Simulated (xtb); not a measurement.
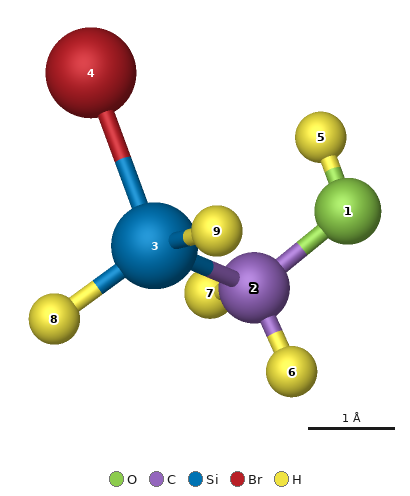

Fig. 1: The starting structure (ball-and-stick view, seen at a tilt; atoms are numbered from 1 in the order of the input).

## Molecular dynamics of CH5BrOSi (part 1 of 2)

The run: molecular dynamics of CH5BrOSi, SMILES OC[SiH2]Br. Method and program: GFN0-xTB (xtb 6.7.1).

The dynamics carries a metadynamics bias. The geometry was optimised with GFN2-xTB.

### The input (struc.xyz)
```
9
CH5BrOSi
O     -0.13651000     1.58852000    -0.63168000
C      0.70964000     0.48707000    -0.34282000
Si    -0.19795000    -0.78161000     0.75590000
Br    -1.91969000    -1.48023000    -0.46091000
H     -0.85235000     1.29610000    -1.20854000
H      1.56340000     0.90770000     0.19072000
H      1.09755000     0.04440000    -1.26986000
H      0.61189000    -1.95963000     1.02716000
H     -0.78728000    -0.14872000     1.92293000
```

### File xtb.inp
```
$md
   temp=350
   time=0.1
   step=0.5
   dump=5.0
   hmass=1
   shake=0
   sccacc=0.5
$metadyn
   kpush=0.09
   alp=0.6
$wall
   potential=logfermi
   sphere: 8.3, all
$end
```

Launched with:
```bash
xtb struc.xyz --uhf 0 --gfn0 -I xtb.inp --metadyn 10 --parallel 1 > xtb.out 2> xtb.err
```

### Output
```
* xtb version 6.7.1
   ID    Z sym.   atoms
    1    8 O      1
    2    6 C      2
    3   14 Si     3
    4   35 Br     4
    5    1 H      5-9
spherical wallpotential with radius    4.3921713 Å

           -------------------------------------------------
          |                Calculation Setup                |
           -------------------------------------------------

          program call               : xtb struc.xyz --uhf 0 --gfn0 -I xtb.inp --metadyn 10 --parallel 1
          coordinate file            : struc.xyz
          omp threads                :                     1

########################################################################
[WARNING] Please study the warnings concerning your input carefully
-1- prog_main_parseArguments: The use of '--gfn0' is discouraged, please use '--gfn 0' next time
########################################################################

           -------------------------------------------------
          |                 G F N 0 - x T B                 |
           -------------------------------------------------

      * Hamiltonian:
        H0-scaling (s, p, d)           2.000000    2.486800    2.270000
        zeta-weighting                 1.000000
      * Dispersion:
        s8                             2.850000
        a1                             0.800000
        a2                             4.600000
        s9                             0.000000
      * Repulsion:
        kExp                           1.500000
        rExp                           1.000000
      * Coulomb:
        alpha                          0.000000
        third order                    atomic
        anisotropic                    false
      * Polar bond correction:
        rad-shift                      0.053700
        strength                      -0.012900
        en-exp                         3.484700
        en-scale                       0.509700

          ...................................................
          :                      SETUP                      :
          :.................................................:
          :  # basis functions                  38          :
          :  # atomic orbitals                  36          :
          :  # shells                           20          :
          :  # electrons                        26          :
          :  electronic temp.          300.0000000     K    :
          :  accuracy                    1.0000000          :
          :  -> integral cutoff          0.2500000E+02      :
          :  -> integral neglect         0.1000000E-07      :
          ...................................................
  Checking positiv definite overlap ...  done.

         #    Occupation            Energy/Eh            Energy/eV
      -------------------------------------------------------------
         1        2.0000           -0.7320588             -19.9203
       ...           ...                  ...                  ...
         7        2.0000           -0.4883535             -13.2888
         8        2.0000           -0.4780618             -13.0087
         9        2.0000           -0.4543151             -12.3625
        10        2.0000           -0.4409453             -11.9987
        11        2.0000           -0.4275756             -11.6349
        12        2.0000           -0.4274381             -11.6312
        13        2.0000           -0.3972452             -10.8096 (HOMO)
        14                         -0.2452783              -6.6744 (LUMO)
        15                         -0.2215853              -6.0296
        16                         -0.2094811              -5.7003
        17                         -0.1657619              -4.5106
        18                         -0.1337525              -3.6396
       ...                                ...                  ...
        36                          0.9000842              24.4925
      -------------------------------------------------------------
                  HL-Gap            0.1519669 Eh            4.1352 eV
             Fermi-level            0.0000000 Eh            0.0000 eV

 EHT (total)                   0 d,  0 h,  0 min,  0.002 sec
 EHT setup                      ...        0 min,  0.000 sec (  2.285%)
 Coordination number            ...        0 min,  0.000 sec (  1.100%)
 EEQ model density              ...        0 min,  0.000 sec (  1.102%)
 D4 Dispersion                  ...        0 min,  0.000 sec (  4.034%)
 Integral evaluation            ...        0 min,  0.001 sec ( 30.240%)
 Cholesky factorization         ...        0 min,  0.000 sec (  1.365%)
 Zeroth order Hamiltonian       ...        0 min,  0.000 sec ( 10.598%)
 Gradient calculation           ...        0 min,  0.001 sec ( 45.651%)

         :::::::::::::::::::::::::::::::::::::::::::::::::::::
         ::                     SUMMARY                     ::
         :::::::::::::::::::::::::::::::::::::::::::::::::::::
         :: total energy             -13.650826021096 Eh    ::
         :: gradient norm              0.017934786599 Eh/a0 ::
         :: HOMO-LUMO gap              4.135229593378 eV    ::
         ::.................................................::
         :: H0 energy                -13.647133910875 Eh    ::
         :: repulsion energy           0.104619100193 Eh    ::
         :: electrostat energy        -0.093434484008 Eh    ::
         :: -> Gsolv                   0.000000000000 Eh    ::
         ::    -> Gsasa                0.000000000000 Eh    ::
         ::    -> Gshift               0.000000000000 Eh    ::
         :: dispersion energy         -0.002139153299 Eh    ::
         :: short-range corr.         -0.012737573107 Eh    ::
         :: add. restraining           0.000000000000 Eh    ::
         :: total charge              -0.000000000000 e     ::
         :::::::::::::::::::::::::::::::::::::::::::::::::::::

           -------------------------------------------------
          |                Property Printout                |
           -------------------------------------------------

    * Orbital Energies and Occupations

         #    Occupation            Energy/Eh            Energy/eV
      -------------------------------------------------------------
         1        2.0000           -0.7320588             -19.9203
         2        2.0000           -0.6932358             -18.8639
         3        2.0000           -0.6199148             -16.8687
         4        2.0000           -0.5898307             -16.0501
         5        2.0000           -0.5547581             -15.0957
         6        2.0000           -0.5198341             -14.1454
         7        2.0000           -0.4883535             -13.2888
         8        2.0000           -0.4780618             -13.0087
         9        2.0000           -0.4543151             -12.3625
        10        2.0000           -0.4409453             -11.9987
        11        2.0000           -0.4275756             -11.6349
        12        2.0000           -0.4274381             -11.6312
        13        2.0000           -0.3972452             -10.8096 (HOMO)
        14                         -0.2452783              -6.6744 (LUMO)
        15                         -0.2215853              -6.0296
        16                         -0.2094811              -5.7003
        17                         -0.1657619              -4.5106
        18                         -0.1337525              -3.6396
        19                         -0.1091917              -2.9713
        20                         -0.1027613              -2.7963
        21                         -0.0970158              -2.6399
        22                         -0.0740839              -2.0159
        23                         -0.0625874              -1.7031
        24                         -0.0425268              -1.1572
       ...                                ...                  ...
        36                          0.9000842              24.4925
      -------------------------------------------------------------
                  HL-Gap            0.1519669 Eh            4.1352 eV
             Fermi-level            0.0000000 Eh            0.0000 eV

     #   Z          covCN         q      C6AA      α(0)
     1   8 O        1.659    -0.483    22.357     6.396
     2   6 C        3.571    -0.191    27.951     7.761
     3  14 Si       3.548     0.523   138.169    21.854
     4  35 Br       0.828    -0.310   189.026    22.181
     5   1 H        0.805     0.319     0.666     1.282
     6   1 H        0.924     0.142     1.450     1.883
     7   1 H        0.923     0.124     1.583     1.967
     8   1 H        0.920    -0.072     4.687     3.386
     9   1 H        0.921    -0.051     4.120     3.175

 Mol. C6AA /au·bohr⁶  :       1827.760777
 Mol. C8AA /au·bohr⁸  :      80031.275055
 Mol. α(0) /au        :         69.886091

Wiberg/Mayer (AO) data.
largest (>0.10) Wiberg bond orders for each atom

 ---------------------------------------------------------------------------
     #   Z sym  total        # sym  WBO       # sym  WBO       # sym  WBO
 ---------------------------------------------------------------------------
     1   8 O    2.075 --     2 C    0.996     5 H    0.981
     2   6 C    3.875 --     1 O    0.996     6 H    0.955     7 H    0.949
                             3 Si   0.928
     3  14 Si   3.948 --     4 Br   1.142     2 C    0.928     9 H    0.879
                             8 H    0.879
     4  35 Br   1.230 --     3 Si   1.142
     5   1 H    0.988 --     1 O    0.981
     6   1 H    1.006 --     2 C    0.955
     7   1 H    0.993 --     2 C    0.949
     8   1 H    0.921 --     3 Si   0.879
     9   1 H    0.921 --     3 Si   0.879
 ---------------------------------------------------------------------------

Topologies differ in total number of bonds
Writing topology from bond orders to xtbtopo.mol

 dipole moment from electron density (au)
     X       Y       Z
   0.5757  -0.0617   0.0700  total (Debye):    1.482

           -------------------------------------------------
          | TOTAL ENERGY              -13.650826021096 Eh   |
          | GRADIENT NORM               0.017934786599 Eh/α |
          | HOMO-LUMO GAP               4.135229593378 eV   |
           -------------------------------------------------
           -------------------------------------------------
          |                  Meta Dynamics                  |
           -------------------------------------------------
 trajectories on xtb.trj or xtb.trj.<n>

 MD time /ps        :    0.10
 dt /fs             :    0.50
 SCC accuracy       :    0.50
 temperature /K     :  350.00
 max steps          :   200
 block length (av.) :  5000
 dumpstep(trj) /fs  :    5.00    10
 dumpstep(coords)/fs: 1000.00  2000
 H atoms mass (amu) :     1
 # deg. of freedom  :    27
 SHAKE off
 Berendsen THERMOSTAT on
 --- metadynamics parameter ---
 kpush  :    0.090
 alpha  :    0.600
 update :      10
         time (ps)    <Epot>      Ekin   <T>   T     Etot
      0    0.00      0.00000   0.0399    0.    0.   -13.60957
 average properties
 Epot               :  -13.520333363850625
 Epot (accurate SCC):  -13.586994181292852
 Ekin               :   3.4563394134095878E-002
 Etot               :  -13.485769969716529
 T                  :   808.46421684150448
 normal exit of md()

------------------------------------------------------------------------
------------------------------------------------------------------------
 total:
 *  cpu-time:     0 d,  0 h,  0 min,  0.520 sec
 * ratio c/w:     1.000 speedup
 SCF:
 *  cpu-time:     0 d,  0 h,  0 min,  0.002 sec
 * ratio c/w:     1.000 speedup
 MD:
 *  cpu-time:     0 d,  0 h,  0 min,  0.508 sec
 * ratio c/w:     1.000 speedup
```

### Standard error
```
normal termination of xtb
```
